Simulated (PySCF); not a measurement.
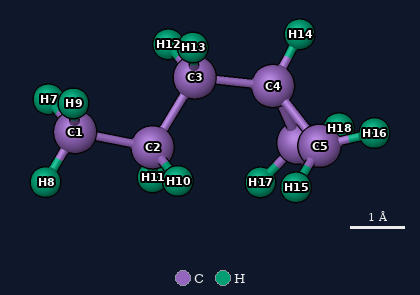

**Figure 1.** The structure (ball-and-stick view, seen at a tilt; atoms are numbered from 1 in the order of the input). Bond lengths as drawn: C–C 1.50 to 1.53 Å and C–H 1.08 to 1.10 Å.

**C6H12: NMR shielding calculation**

C6H12, computed with GIAO CAM-B3LYP/def2-SVP NMR shielding, non-relativistic, gas phase (PySCF 2.14.0).

The geometry comes from this level: GFN1-xTB. Figures and captions count atoms from 1; the log counts them from 0 in places.

### Output
```
coarse grid: 13960 points
cycle   1  E = -235.4371945485  dE =  7.542e-01  |g| = 2.897e-01  |ddm| = 4.090e+00
cycle   2  E = -235.4504632994  dE = -1.327e-02  |g| = 2.210e-01  |ddm| = 5.466e-01
cycle   3  E = -235.4631712271  dE = -1.271e-02  |g| = 2.651e-02  |ddm| = 2.455e-01
cycle   4  E = -235.4633617221  dE = -1.905e-04  |g| = 6.535e-03  |ddm| = 3.432e-02
cycle   5  E = -235.4633710783  dE = -9.356e-06  |g| = 2.088e-03  |ddm| = 9.454e-03
final grid: 131712 points
cycle   6  E = -235.5143692492  dE = -4.151e-05  |g| = 4.403e-03  |ddm| = 2.557e-02
cycle   7  E = -235.5143702269  dE = -9.777e-07  |g| = 4.077e-03  |ddm| = 9.360e-03
cycle   8  E = -235.5143744934  dE = -4.266e-06  |g| = 1.492e-04  |ddm| = 4.164e-03
cycle   9  E = -235.5143744988  dE = -5.414e-09  |g| = 9.925e-05  |ddm| = 4.216e-04
cycle  10  E = -235.5143745012  dE = -2.374e-09  |g| = 1.766e-05  |ddm| = 1.090e-04
cycle  11  E = -235.5143745013  dE = -8.549e-11  |g| = 3.709e-06  |ddm| = 3.217e-05
```

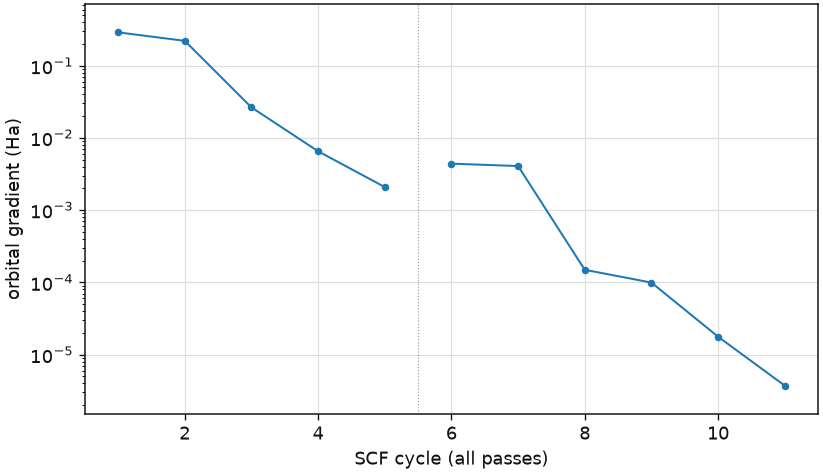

**Figure 2.** Convergence of the self-consistent field: orbital gradient against the SCF cycle. The dotted line marks the change from a coarse to the final integration grid. The first 5 cycles use a coarse grid, the final grid takes over at cycle 6, and the field converges after 11 cycles in all.

```
converged SCF energy = -235.5143745013

GIAO shielding tensors (ppm)
atom      isotropic    diamagn.    paramagn.     s11        s22        s33       span
  0 C      178.911     242.661     -63.750    169.461    172.796    194.476     25.015
  1 C      177.213     247.177     -69.964    171.891    177.665    182.084     10.193
  2 C      162.827     244.779     -81.952    147.038    161.233    180.210     33.172
  3 C      182.617     245.330     -62.713    150.059    173.551    224.242     74.182
  4 C      193.090     252.784     -59.694    168.816    188.600    221.854     53.038
  5 C      193.141     252.695     -59.555    168.867    188.569    221.987     53.120
  6 H       30.958      29.506       1.451     26.799     29.207     36.868     10.069
  7 H       30.668      27.872       2.796     25.971     28.135     37.897     11.927
  8 H       30.954      29.444       1.510     26.800     29.185     36.877     10.077
  9 H       30.893      33.907      -3.015     24.533     32.994     35.151     10.618
 10 H       30.889      33.975      -3.086     24.535     32.967     35.165     10.630
 11 H       30.080      32.259      -2.179     25.125     29.950     35.167     10.042
 12 H       30.088      32.171      -2.083     25.116     29.973     35.176     10.059
 13 H       30.916      30.410       0.506     23.534     28.633     40.582     17.048
 14 H       31.479      34.119      -2.640     24.845     30.472     39.119     14.274
 15 H       31.565      29.601       1.964     25.485     27.192     42.019     16.534
 16 H       31.490      34.162      -2.672     24.842     30.494     39.135     14.293
 17 H       31.565      29.644       1.920     25.488     27.191     42.016     16.528
```

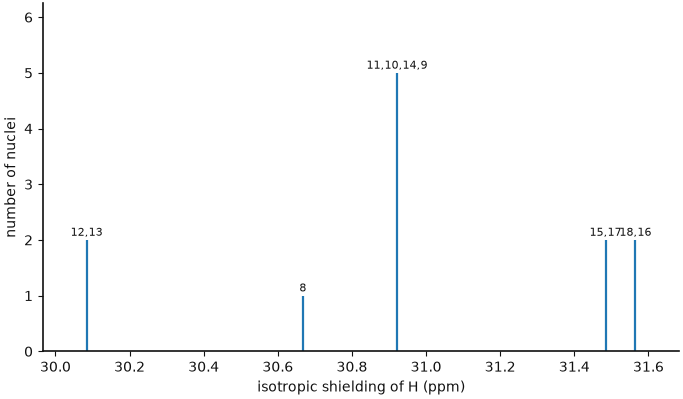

**Figure 3.** Isotropic shieldings of the hydrogen nuclei in this fixed geometry, labelled by atom number; shielding grows to the right, so chemical shift grows to the left. The least shielded is H12 (30.1 ppm), the most shielded H16 (31.6 ppm).

This output came from the following input.

### The input
```
{"job": {"xc": "CAM-B3LYP", "basis": "def2-SVP", "kind": "nmr", "pop": false}, "charge": 0, "multiplicity": 1}
C      2.564334    -0.142068    -0.047339
C      1.081371    -0.190980    -0.412773
C      0.216913     0.290791     0.756765
C     -1.282828     0.292857     0.506726
C     -1.891004     0.642187    -0.816929
C     -1.975720    -0.762418    -0.299562
H      2.767238    -0.776545     0.816721
H      3.169168    -0.492980    -0.884236
H      2.865282     0.878258     0.194881
H      0.909562     0.438906    -1.291277
H      0.813577    -1.218291    -0.679066
H      0.415552    -0.344441     1.628227
H      0.519945     1.309986     1.024788
H     -1.833939     0.647503     1.376513
H     -1.240562     0.832581    -1.662016
H     -2.792430     1.244163    -0.815376
H     -1.380584    -1.520634    -0.793886
H     -2.934633    -1.122559     0.054850
```

The first line tells a small driver script what to run in PySCF; the rest is the geometry in Å.

Launched with:
```bash
OMP_NUM_THREADS=1 python <driver script> task.json out
```

### Key numbers

- outcome: converged
- total energy: −235.514375 hartree
- HOMO: −9.18 eV
- LUMO: 2.86 eV
- dipole moment: 0.15 D
- isotropic shielding, C: 162.8 to 193.1 ppm
- isotropic shielding, H: 30.1 to 31.6 ppm
- hardware: 1 CPU thread, shared host
- wall time: 28 s
- peak memory: 0.8 GiB

Hardware: one thread of Arm Neoverse N1. The machine was shared with other jobs.
